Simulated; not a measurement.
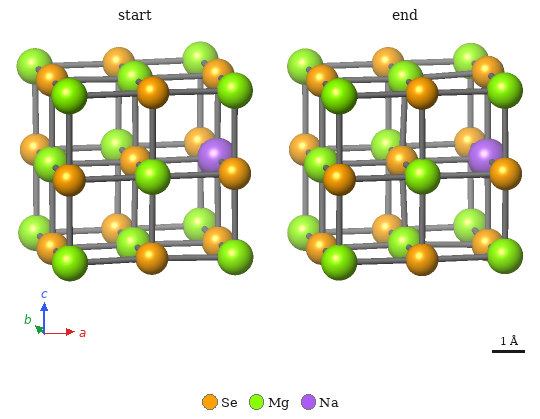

The structure of a defect cell of composition Se32Mg31Na (cell charge +1) before (left) and after (right) a relaxation, at one scale.

The picture is a ball-and-stick view of the atoms within 5.0 Å of the atom that moves most (axes of the cell of the calculation), seen slightly off an axis.

Computed with DFT, PBEsol, PAW, plane waves. (plane-wave cutoff 420 eV; k-point mesh 1 × 1 × 1; mesh shifted by (0.25, 0.25, 0.25); collinear spin; atoms relaxed in a fixed cell; force threshold 0.03 eV/Å; at most 80 steps)

### Summarise the run.

A Se atom moves most: 0.12 Å roughly along [−3 1 0]. By element the largest moves are Se 0.12 Å, Mg 0.06 Å, Na 0.03 Å. The lattice vectors keep their values. Among the contacts that change: Mg–Se 2.756 → 2.623 Å, Na–Se 2.693 → 2.825 Å, Na–Se 2.712 → 2.827 Å, Na–Se 2.740 → 2.825 Å. Among the angles between lasting bonds that change: Mg–Se–Mg 179.9° → 174.8°, Mg–Se–Na 91.6° → 87.5°, Mg–Se–Na 91.0° → 87.3°. The energy falls by 0.356 eV per cell of the calculation in 3 geometry steps. Largest force component: 0.83 eV/Å at the start, 0.026 eV/Å at the end.

Limits of the set-up: the cell is charged, on a uniform background, and energies carry no finite-size correction.

The PBEsol relaxation behind this (64 atoms in its input) took 9.1 s of wall time on one NVIDIA GB300 GPU, with 8 threads of Arm Neoverse V2. Launch command: `dft run in.yaml --threads 8 --pin off --max-ram 118750MiB --runs-dir r --events-out ev --progress --plain --backend cuda --devices 0,`. The host was shared, and the program was a development build.
